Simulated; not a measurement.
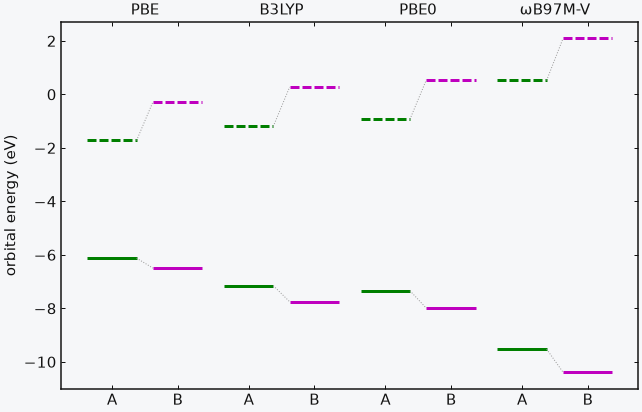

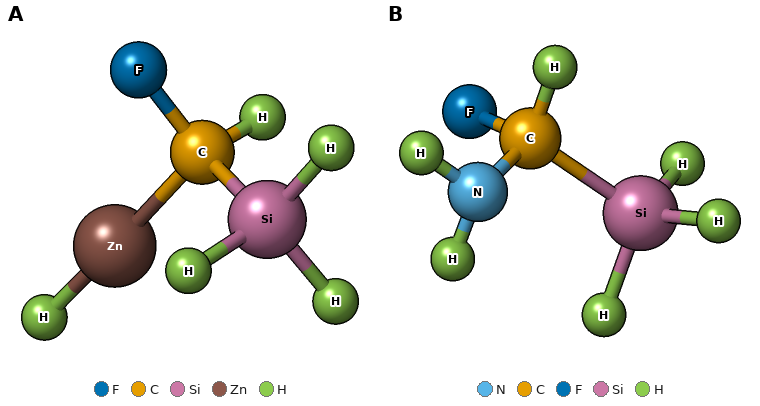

One change: A, CH₅FSiZn (SMILES F[C@@H]([SiH3])[ZnH]), becomes B, CH₆FNSi (SMILES N[C@H](F)[SiH3]). ZnH on C is replaced by NH₂. HOMO (solid) and LUMO (dashed) computed in def2-TZVPP at PBE0-D4/def2-TZVP geometries, both minima by their frequencies, gas phase. Empty levels above zero depend strongly on the basis.

Q: What does the change do to HOMO and LUMO?

A: PBE: the HOMO falls by 0.38 eV, the LUMO rises by 1.44 eV, and the separation goes from 4.40 to 6.22 eV. B3LYP: the HOMO falls by 0.60 eV, the LUMO rises by 1.48 eV, and the separation goes from 5.95 to 8.03 eV. PBE0: the HOMO falls by 0.65 eV, the LUMO rises by 1.47 eV, and the separation goes from 6.41 to 8.54 eV. ωB97M-V: the HOMO falls by 0.86 eV, the LUMO rises by 1.57 eV, and the separation goes from 10.05 to 12.48 eV.

Q: Do the functionals agree on the effect?

A: They agree on the direction for both levels; the HOMO shift lies between −0.86 and −0.38 eV and the LUMO shift between 1.44 and 1.57 eV, while the separations themselves differ by up to 6.3 eV between functionals.
